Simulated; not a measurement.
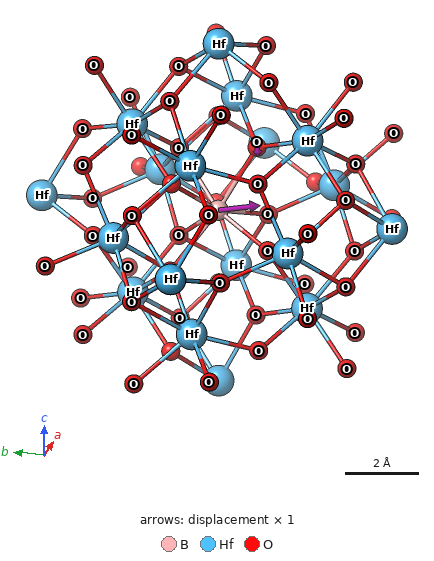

This is a relaxation of a defect cell of composition B₂Hf₃₀O₆₄. The starting structure is drawn; purple arrows show the displacements, at their true length.

A ball-and-stick model of the atoms within 5.8 Å of the atom that moves most (axes of the cell of the calculation (origin shifted)), seen from a free direction.

All numbers below come from DFT, PBEsol, PAW, plane waves. (plane-wave cutoff 420 eV; k-point mesh 1 × 1 × 1; mesh shifted by (0.25, 0.25, 0.25); collinear spin; atoms relaxed in a fixed cell; force threshold 0.03 eV/Å; at most 80 steps)

Which element moves most?

Boron: up to 1.20 Å, against 0.30 Å for oxygen.

What did the optimiser do to the structure, and how much energy did it gain?

The atom that moves furthest is a B atom (1.20 Å along [1 −3 0]). Largest moves by element: B 1.20 Å, O 0.30 Å, Hf 0.13 Å. The cell stays as it was. Some distances before and after: B–O 2.261 → 3.450 Å, B–O 2.096 → 3.167 Å, B–O 2.182 → 3.164 Å, B–O 2.267 → 3.025 Å. Among the angles between lasting bonds that change: Hf–O–Hf 128.7° → 119.1°, Hf–O–Hf 99.8° → 106.6°, Hf–O–Hf 125.4° → 118.6°. The energy falls by 14.785 eV per cell of the calculation in 13 geometry steps. Largest force component: 2.2 eV/Å at the start, 0.018 eV/Å at the end. Cost: 24 s on 1 × NVIDIA GB200 with 8 threads of Arm Neoverse-V2, peak memory 2.2 GiB.
